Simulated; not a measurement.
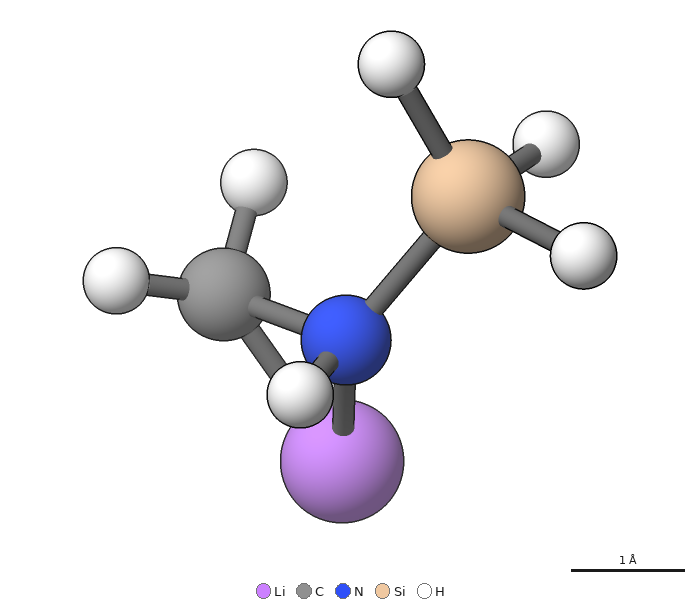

A ball-and-stick model of a molecule.

**Give the formula.**

CH6LiNSi, 10 atoms: 1 carbon, 6 hydrogen, 1 lithium, 1 nitrogen and 1 silicon.

**How many sets of symmetry-equivalent atoms are there?**

10: 1 Li, 1 C, 1 N, 1 Si, 1 H, 1 H, 1 H, 1 H, 1 H, 1 H.

The parts below concern this one geometry. Atoms keep their numbers from picture to picture. The computed structure is the end point of a PBE0-D4/def2-TZVP optimisation. No frequency run is at hand to confirm it as a minimum.

### Dipole moment

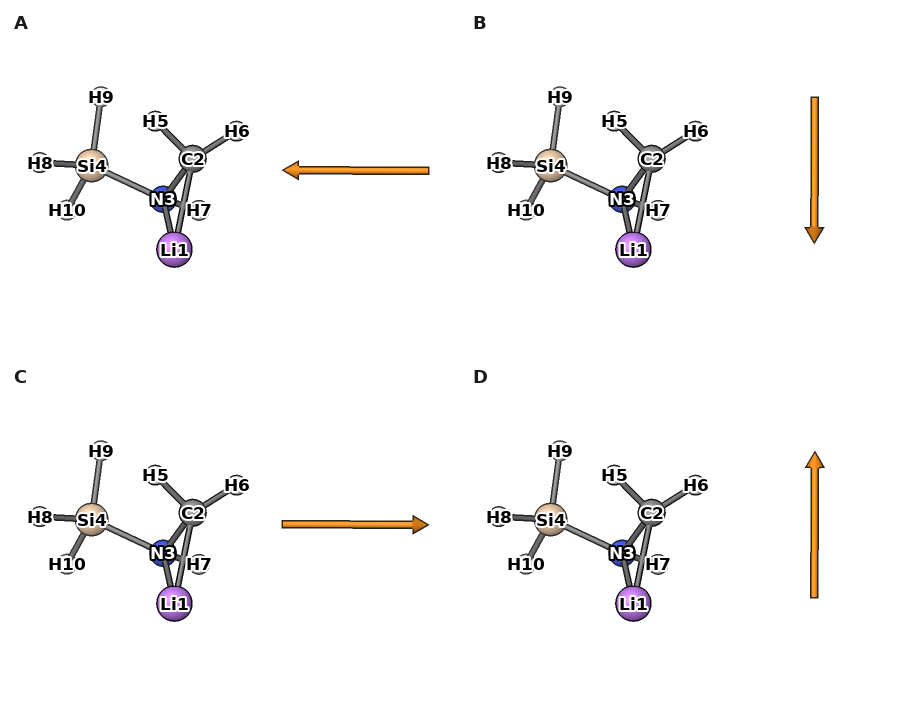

The same molecule four times, each with an arrow. No frequency run is at hand to confirm it as a minimum. Method: RKS PBE0-D4/def2-TZVP.

**Which arrow points along the dipole moment, from the negative to the positive end?**

B. The dipole moment is 4.01 D; it points from the side of H9 to the side of Li1 (the outermost atoms at the two ends).

### Charges

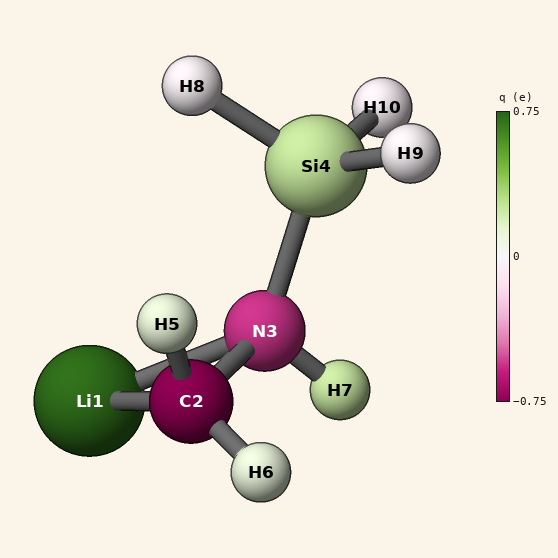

Atoms are coloured by their Mulliken charges. No frequency run is at hand to confirm it as a minimum. Properties computed with RKS PBE0-D4/def2-TZVP.

Give the Mulliken charges atom by atom.

| atom | value (e) |
| --- | --- |
| Li1 | 0.71 |
| C2 | −0.75 |
| N3 | −0.55 |
| Si4 | 0.25 |
| H5 | 0.11 |
| H6 | 0.11 |
| H7 | 0.24 |
| H8 | −0.04 |
| H9 | −0.03 |
| H10 | −0.05 |

### Electronic properties

No frequency run is at hand to confirm it as a minimum. Level of theory: RKS PBE-D4/def2-TZVPP.

**Give the dispersion correction at this level.**

−18.5 kJ/mol.

Mulliken values depend strongly on the basis set and can even reverse the polarity of a bond.

Wall time of the runs with 10 atoms in the input: PBE-D4/def2-TZVPP, 2.8 s; PBE0-D4/def2-TZVP relaxation, 47 s. They ran on 2 threads of Arm Neoverse V2. Launch command: `dft run in.yaml --threads 2 --pin off --events-out ev --progress --plain --max-ram 4352MiB`. The times give a sense of scale, and aren't a controlled comparison. The hosts were shared, and the program was a development build.
